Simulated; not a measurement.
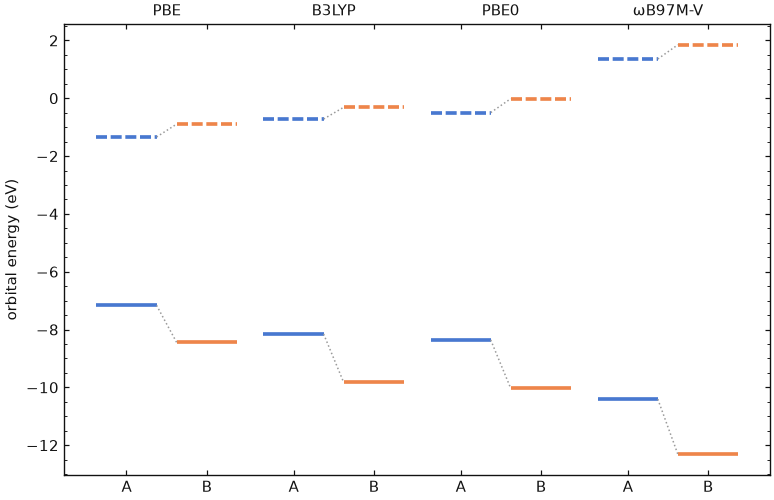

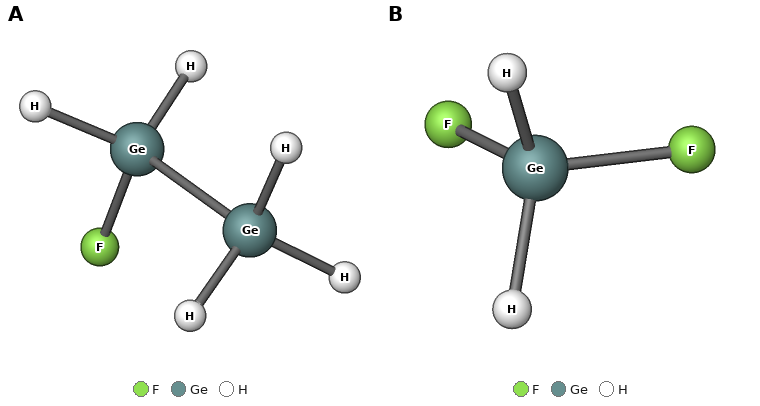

One change: A, Ge₂H₅F (SMILES [F][GeH2][GeH3]), becomes B, GeH₂F₂ (SMILES [F][GeH2][F]). GeH₃ on Ge is replaced by F. HOMO (solid) and LUMO (dashed) computed in def2-TZVPP at PBE0-D4/def2-TZVP geometries, both minima by their frequencies, gas phase. Empty levels above zero depend strongly on the basis.

> What does the change do to HOMO and LUMO?

PBE: the HOMO falls by 1.28 eV, the LUMO rises by 0.44 eV, and the separation goes from 5.82 to 7.55 eV. B3LYP: the HOMO falls by 1.67 eV, the LUMO rises by 0.41 eV, and the separation goes from 7.44 to 9.52 eV. PBE0: the HOMO falls by 1.68 eV, the LUMO rises by 0.48 eV, and the separation goes from 7.87 to 10.02 eV. ωB97M-V: the HOMO falls by 1.91 eV, the LUMO rises by 0.49 eV, and the separation goes from 11.77 to 14.17 eV.

> Do the functionals agree on the effect?

They agree on the direction for both levels; the HOMO shift lies between −1.91 and −1.28 eV and the LUMO shift between 0.41 and 0.49 eV, while the separations themselves differ by up to 6.6 eV between functionals.
